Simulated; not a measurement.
**Single-point calculation, with input and output: GaN**

- system: GaN (8 atoms in the cell)
- method: DFT r2SCAN, scalar-relativistic, plane waves, PAW, no spin polarisation

The structure was made by swapping elements on the sites of another compound; it need not be a known phase. It belongs to a series of runs on one base structure; here: FeSi (B20) type (P2_13, No. 198). Figures and captions count atoms from 1; the log counts them from 0 in places.

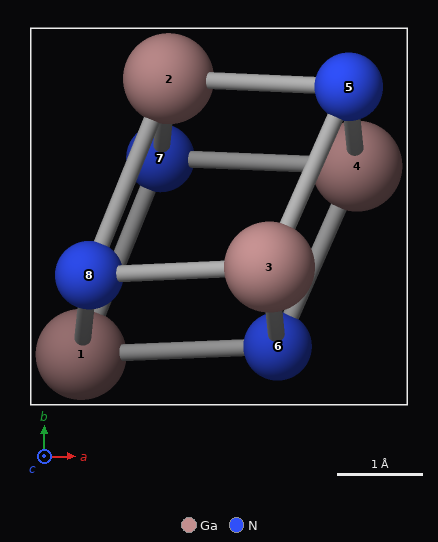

Fig. 1: The input geometry (ball-and-stick view of the cell of the calculation, along the c axis; atoms are numbered from 1 in the order of the input). An atom can appear more than once, as a periodic image.

## Input
```yaml
crystal:
  lattice:
    - [4.4468038801, 0.0, 0.0]
    - [0.0, 4.4468038801, 0.0]
    - [0.0, 0.0, 4.4468038801]
  atoms:
    - { symbol: Ga, position: [0.134, 0.134, 0.134] }
    - { symbol: Ga, position: [0.366, 0.866, 0.634] }
    - { symbol: Ga, position: [0.634, 0.366, 0.866] }
    - { symbol: Ga, position: [0.866, 0.634, 0.366] }
    - { symbol: "N", position: [0.8445, 0.8445, 0.8445] }
    - { symbol: "N", position: [0.6555, 0.1555, 0.3445] }
    - { symbol: "N", position: [0.3445, 0.6555, 0.1555] }
    - { symbol: "N", position: [0.1555, 0.3445, 0.6555] }
basis:
  ecutwfc: 500
kpoints:
  mp_grid: { grid: [4, 4, 4] }
hamiltonian:
  xc: r2scan
scf:
  occupations: { method: gaussian, width: 0.1 }
  lower_state_search: "off"
output:
  forces: true
  stress: true
  eigenvalues: true
```

Run as:
```bash
dft run input.yaml --threads 1 --pin off --max-ram 3072MiB --backend cpu --events-out ev --progress --plain --runs-dir out
```

## Log
```
Engine: dft, aarch64-unknown-linux-gnu
Pseudopotentials: kind: paw
Pseudopotential: Ga, paw, valence charge 13, recommended cutoff 500 eV (meta_gga), Ga.paw
Pseudopotential: N, paw, valence charge 5, recommended cutoff 500 eV (meta_gga), N.paw
Functional definition: r2SCAN
  parameter k0 = 0.174
  parameter k1 = 0.065
  parameter a1 = 4.9479
  exchange = r2scan_x(k0 = k0, k1 = k1, a1 = a1)
  correlation = r2scan_c
Crystal: 8 atoms, lattice volume = 87.931 Å³
Basis set: ecut = 500 eV, 2205 PW (Γ), exchange–correlation on 144×144×144 points (64 copies of the dense FFT grid, shifted against one another)
Bands: 44, of which v1, the nominal top of the filled ones, is band 36 counted from 1 (35 counted from 0)
Symmetry: 12 space group operations
Space group: P213 (ITA 198), of the structure as read, at distance tolerance 4.4e-5 Å
k-points: 11 of 64 (time reversal used)
Non-local potential: Ga, projectors of the file, l = 0: 2, l = 1: 2, l = 2: 3, l = 3: 1
Non-local potential: N, projectors of the file, l = 0: 2, l = 1: 2, l = 2: 1
PAW form: soft (Blöchl's): semilocal exchange-correlation on the pseudo side does not see the compensation charge
PAW frozen core: Ga, regenerated for the run's functional (the file was generated under x = pbe(κ = 0.804, μ = 0.2195149727645171), c = pbe(β = 0.06672455060314922))
PAW frozen core: N, regenerated for the run's functional (the file was generated under x = pbe(κ = 0.804, μ = 0.2195149727645171), c = pbe(β = 0.06672455060314922))
PAW one-centre angular grid: Ga, 590 points (default); XC on 160 Gauss nodes
PAW one-centre angular grid: N, 302 points (default); XC on 160 Gauss nodes
Initial density: superposition of atomic densities (neutral atoms: chi_scale 0, normalization atom), corrected by the library's trained network
Initial wavefunctions: pseudopotential atomic-orbital guess
Functional: x = r2scan, c = r2scan; τ floored in thin density (d = 2e-4 eV/Å³)
SCF iter   1: F=-16690.945943 eV  HF=-16690.908882 eV  |F-HF|=3.71e-2  |Δ(HF+E_count)|=         —  Δρ=1.97e-2  dr2=2.41e-1  dr2_τ=1.26e-1  ethr=1.77e-3  ⟨swp⟩=5.5  Hψ=1681  notcnv=0
preconditioner: auto → Resta (q_TF=auto, 2.639 Å⁻¹)  ε∞=5.8  [insulator: Δε(μ)=0.700 eV  Ē_g=15.274 eV  σ=0.100 eV  W_gap=0.94  n_scr=26 (ndim 8)  ℏωp=33.6 eV  f_vac=0.000  D(μ)=0.93/eV (n_scr^D=0)  ε∞_Penn≈5.8]
SCF iter   2: F=-16691.032378 eV  HF=-16691.035592 eV  |F-HF|=3.21e-3  |Δ(HF+E_count)|=   1.27e-1  Δρ=9.25e-3  dr2=4.44e-2  dr2_τ=2.31e-3  ethr=3.34e-4  ⟨swp⟩=3.0  Hψ=1076  notcnv=0  defer=27
SCF iter   3: F=-16691.040213 eV  HF=-16691.041237 eV  |F-HF|=1.02e-3  |Δ(HF+E_count)|=   5.65e-3  Δρ=3.52e-3  dr2=4.36e-3  dr2_τ=1.63e-4  ethr=6.17e-5  ⟨swp⟩=2.7  Hψ=752  notcnv=0  defer=16
automatic band count: iteration 3 solves 43 bands in place of 44: the levels show a gap, and the empty bands left out lie too high to hold charge; the band table lists the bands solved (type scf.n_extra_bands for more)
SCF iter   4: F=-16691.040707 eV  HF=-16691.041492 eV  |F-HF|=7.86e-4  |Δ(HF+E_count)|=   2.55e-4  Δρ=8.38e-4  dr2=9.17e-4  dr2_τ=1.33e-4  ethr=6.06e-6  ⟨swp⟩=2.0  Hψ=874  notcnv=0  defer=16
SCF iter   5: F=-16691.041397 eV  HF=-16691.041362 eV  |F-HF|=3.55e-5  |Δ(HF+E_count)|=   1.31e-4  Δρ=3.04e-4  dr2=3.95e-5  dr2_τ=3.63e-6  ethr=1.27e-6  ⟨swp⟩=2.0  Hψ=892  notcnv=0  defer=16
SCF iter   6: F=-16691.041396 eV  HF=-16691.041401 eV  |F-HF|=5.02e-6  |Δ(HF+E_count)|=   3.98e-5  Δρ=8.58e-5  dr2=8.29e-6  dr2_τ=4.97e-7  ethr=5.49e-8  ⟨swp⟩=2.0  Hψ=730  notcnv=0  defer=16
SCF iter   7: F=-16691.041400 eV  HF=-16691.041401 eV  |F-HF|=7.03e-7  |Δ(HF+E_count)|=   3.26e-7  Δρ=3.04e-5  dr2=1.04e-6  dr2_τ=7.49e-8  ethr=1.15e-8  ⟨swp⟩=2.0  Hψ=624  notcnv=0  defer=16
SCF iter   8: F=-16691.041401 eV  HF=-16691.041401 eV  |F-HF|=8.40e-10  |Δ(HF+E_count)|=   1.31e-7  Δρ=3.53e-6  dr2=1.10e-8  dr2_τ=1.29e-9  ethr=1.39e-10  ⟨swp⟩=7.5  Hψ=2053  notcnv=0
SCF 1 converged in 8 iterations: F = -16691.041401 eV  dr2 = 1.10e-8
  greatest PAW one-centre occupation: 0.995 electrons in one spin orbital (limit 2), on the Ga atom at site 1 (counted from 0), in its partial waves of l = 2
SCF converged after 8 iterations
Free energy (F): -16691.041401 eV
Harris-Foulkes:  -16691.041401 eV  (|F-HF|=8.40e-10)
Internal energy: -16691.036818 eV  (E = F + TS)
E sigma→0 (E₀):  -16691.039110 eV
Entropy (-TS):   -0.004583 eV (-0.573 meV/atom)
Fermi energy:    11.078602 eV
--- Per-component energies (eV) ---
  E_band       = -27.431628
  E_kinetic    = 958.260598
  E_local      = -7176.679731  (includes V_loc(G=0)·N_el)
  E_nonlocal   = 1908.322943
  E_hartree    = 3310.701877
  E_xc         = -476.506775
  E_vxc        = -560.655108  (∫ρ·V_xc dr)
  E_paw        = -8547.262476  (= ΣΔE_a)
  E_vpaw       = -1809.361990  (= ΣTr[D̂ρ^β])
  E_aug_tail   = -0.000127  (compensation charges beyond the density's cutoff)
  E_vtau       = 31.277851  (kinetic-family band-sum trace: ∫τ·v_τ [+ j·A + Jᵃ·Aᵃ] dr)
  E_ewald      = -6665.142589
  E_core_change = -2.730538  (= ΣΔE_core)
  E_smearing   = -0.004583  (= −TS)
  E_closure    = -0.000000  (closes the sum)
  Σ components = -16691.041401   (vs F -16691.041401, Δ=0.00e0)
--- Forces (eV/Å), atoms counted from 1 ---
  atom   1  Ga     0.03072556     0.03072556     0.03072556
  atom   2  Ga    -0.03072556    -0.03072556     0.03072556
  atom   3  Ga     0.03072556    -0.03072556    -0.03072556
  atom   4  Ga    -0.03072556     0.03072556    -0.03072556
  atom   5  N     -1.64513953    -1.64513953    -1.64513953
  atom   6  N      1.64513953     1.64513953    -1.64513953
  atom   7  N     -1.64513953     1.64513953     1.64513953
  atom   8  N      1.64513953    -1.64513953     1.64513953
  max |Σ_I F_I| component: 6.66e-16 eV/Å
--- Stress (GPa, compression-positive) ---
      -12.949340      -0.000000      -0.000000
       -0.000000     -12.949340       0.000000
        0.000000       0.000000     -12.949340
  P = ⅓ Tr σ = -12.9493 GPa (-129.493 kbar)
--- Band table (eV; the first three rows and the last of 11) ---
  k-point 0: bands = ["-6.1179", "-4.9764", "-4.9764", "-4.9764", "-4.7036", "-4.7036", "-4.7036", "-4.5986", "-4.5445", "-4.5445", "-4.5445", "-4.4648", "-4.4648", "-4.3898", "-4.3898", "-4.3898", "-4.3240", "-4.3240", "-4.3240", "-4.2648", "-4.2648", "-2.0168", "-2.0168", "-2.0168", "4.1582", "4.1582", "4.1582", "7.5784", "7.7039", "7.7039", "7.7039", "9.1077", "9.1077", "9.5610", "9.5610", "9.5610", "10.8372", "12.9781", "12.9781", "12.9781", "15.0180", "15.0180", "15.0180"]
  k-point 1: bands = ["-5.7985", "-5.0600", "-4.9816", "-4.9528", "-4.6833", "-4.6804", "-4.6456", "-4.5891", "-4.5402", "-4.5152", "-4.5103", "-4.4910", "-4.4718", "-4.4594", "-4.4028", "-4.3845", "-4.3499", "-4.3039", "-4.2764", "-4.2585", "-4.2538", "-2.9519", "-1.9339", "-1.7549", "3.3867", "4.3835", "5.9595", "6.2441", "6.8768", "7.1260", "7.6106", "8.9821", "9.2612", "9.8375", "9.9747", "10.0977", "11.6435", "12.0128", "13.2674", "13.3363", "14.2505", "15.3399", "17.5308"]
  k-point 2: bands = ["-5.2310", "-5.2310", "-4.9484", "-4.9484", "-4.6655", "-4.6655", "-4.5597", "-4.5597", "-4.5532", "-4.5532", "-4.4727", "-4.4727", "-4.4258", "-4.4258", "-4.4081", "-4.4081", "-4.3468", "-4.3468", "-4.2300", "-4.2300", "-4.0903", "-4.0903", "-1.7834", "-1.7834", "3.9202", "3.9202", "6.1830", "6.1830", "6.4502", "6.4502", "8.1842", "8.1842", "9.6128", "9.6128", "10.0901", "10.0901", "12.6797", "12.6797", "13.2213", "13.2213", "14.7482", "14.7482", "18.7507"]
  k-point 10: bands = ["-4.8690", "-4.8690", "-4.8690", "-4.8690", "-4.6320", "-4.6320", "-4.6320", "-4.6320", "-4.6202", "-4.6202", "-4.6202", "-4.6202", "-4.3346", "-4.3346", "-4.3346", "-4.3346", "-4.3302", "-4.3302", "-4.3302", "-4.3302", "-2.9567", "-2.9567", "-2.9567", "-2.9567", "2.8181", "2.8181", "2.8181", "2.8181", "9.1169", "9.1169", "9.1169", "9.1169", "10.9065", "10.9065", "10.9065", "10.9065", "13.7222", "13.7222", "13.7222", "13.7222", "16.7687", "16.7687", "16.7687"]
```

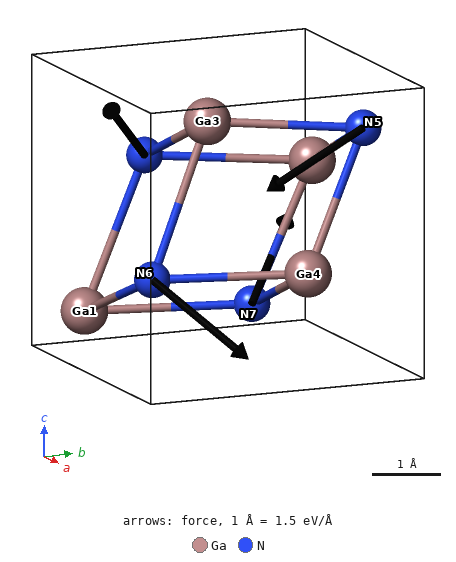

Fig. 2: Forces on the atoms as black arrows (ball-and-stick view of the cell of the calculation, seen slightly off an axis; atoms are numbered from 1 in the order of the input); the smallest are left out. The largest act on all 4 N atoms (2.85 eV/Å). The geometry is not a stationary point of this energy.

## Summary

```csv
quantity,value
outcome,converged
space group (tolerance 0.01 Å),P2₁3 (198)
electrons treated,72
free energy,−16691.0414 eV
Fermi energy,11.079 eV
gap on the k-point mesh,none (metallic)
pressure,−12.95 GPa
largest force (length of the vector),2.849 eV/Å
hardware,"1 thread of Arm Neoverse V2, 24 GiB of memory available, shared host"
wall time,12 s
peak memory,0.49 GiB
```

## Remarks

The cell is under a tension of 12.9 GPa at this level, so it is not at its equilibrium volume.
